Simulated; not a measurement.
```yaml
atoms:
  - { symbol: Si, position_ang: [-0.8042, 1.4052, -0.7213] }
  - { symbol: C, position_ang: [0.6841, -2.3539, -0.4942] }
  - { symbol: H, position_ang: [-1.1548, 0.1984, -1.5342] }
  - { symbol: H, position_ang: [-1.3820, 2.6508, -1.3213] }
  - { symbol: C, position_ang: [-1.1480, 1.2114, 1.1214] }
  - { symbol: H, position_ang: [1.7956, 0.8691, 0.2605] }
  - { symbol: F, position_ang: [0.9169, 1.5927, -0.8713] }
  - { symbol: H, position_ang: [1.2047, -1.5583, 0.0436] }
  - { symbol: F, position_ang: [1.9775, 0.3548, 1.0561] }
  - { symbol: H, position_ang: [1.1011, -3.3198, -0.2002] }
  - { symbol: H, position_ang: [-0.3811, -2.3350, -0.2478] }
  - { symbol: H, position_ang: [0.8100, -2.2208, -1.5717] }
  - { symbol: H, position_ang: [-2.0909, 0.6825, 1.2911] }
  - { symbol: H, position_ang: [-1.1976, 2.1849, 1.6165] }
  - { symbol: H, position_ang: [-0.3313, 0.6380, 1.5728] }
```

All numbers below come from UKS PBE0/6-31G.

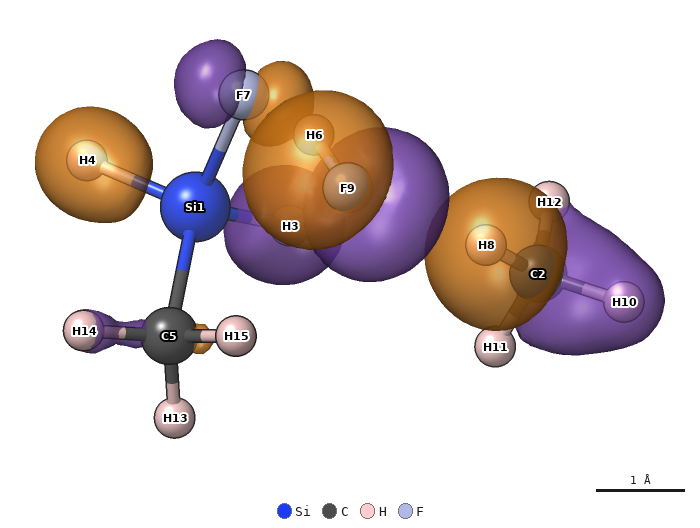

CH5FSi···CH4···HF. The HOMO−1 at ±0.1 Å⁻³ᐟ² (orange and purple are the two phases), seen from one side.

### Describe this orbital and give its energy.

By Hirshfeld shares it lies mainly on F9 (about 55 %), C2 (about 10 %) and H8 (about 5 %). Its energy is −9.87 eV.

The PBE0/6-31G relaxation behind this (15 atoms in its input) took 29 s on 2 threads of Arm Neoverse V2, with a peak memory of 0.23 GiB. The command was `dft run input.yaml --threads 2 --pin off --max-ram 3072MiB --backend cpu --events-out ev --progress --plain --runs-dir out`. The host was shared, so the time is rough. The program was a development build.
